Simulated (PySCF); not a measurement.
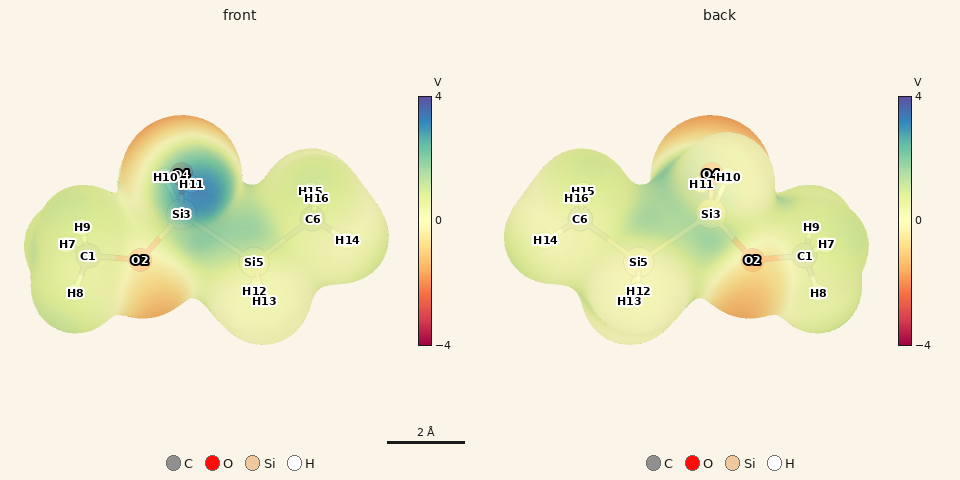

*C2H10O2Si2. The electrostatic potential painted on the density surface at 0.004 e/bohr³, seen from the front and from behind; the colour scale runs from red (negative) to blue (positive).*

Geometry: GFN2-xTB.

These are results of PySCF 2.14.0, PBE0/pcSseg-1, SCF density, gas phase, non-relativistic, not measurements.

```yaml
atoms:
  - { symbol: C, position_ang: [-3.0421, -0.0776, 0.0233] }
  - { symbol: O, position_ang: [-1.7025, -0.4352, 0.1863] }
  - { symbol: Si, position_ang: [-0.3878, 0.3200, -0.4191] }
  - { symbol: O, position_ang: [-0.3822, 1.9197, -0.0706] }
  - { symbol: Si, position_ang: [1.2402, -0.9423, 0.5838] }
  - { symbol: C, position_ang: [2.9430, -0.1578, 0.2631] }
  - { symbol: H, position_ang: [-3.3966, -0.3761, -0.9662] }
  - { symbol: H, position_ang: [-3.6281, -0.5930, 0.7855] }
  - { symbol: H, position_ang: [-3.1778, 1.0016, 0.1296] }
  - { symbol: H, position_ang: [-0.4688, 0.4747, -1.8731] }
  - { symbol: H, position_ang: [-0.3180, 2.2531, 0.8202] }
  - { symbol: H, position_ang: [1.2919, -2.3206, 0.0709] }
  - { symbol: H, position_ang: [1.1273, -1.0749, 2.0519] }
  - { symbol: H, position_ang: [3.7392, -0.7440, 0.7105] }
  - { symbol: H, position_ang: [3.1487, -0.0849, -0.8009] }
  - { symbol: H, position_ang: [3.0059, 0.8464, 0.6732] }
```

Question: Which sites attract a positive test charge, and which a negative one?

Answer: A positive charge is drawn to the negative regions and a negative charge to the positive ones. The most negative region (about −1.6 V) lies over O4, the most positive (about +3.2 V) over H11. O4 is a likely acceptor of a hydrogen bond.

The PBE0/pcSseg-1 NMR shielding run behind this (16 atoms in its input) took 47 s of wall time on one thread of Arm Neoverse N1, with a peak memory of 0.85 GiB. The host was shared, so the time is rough.
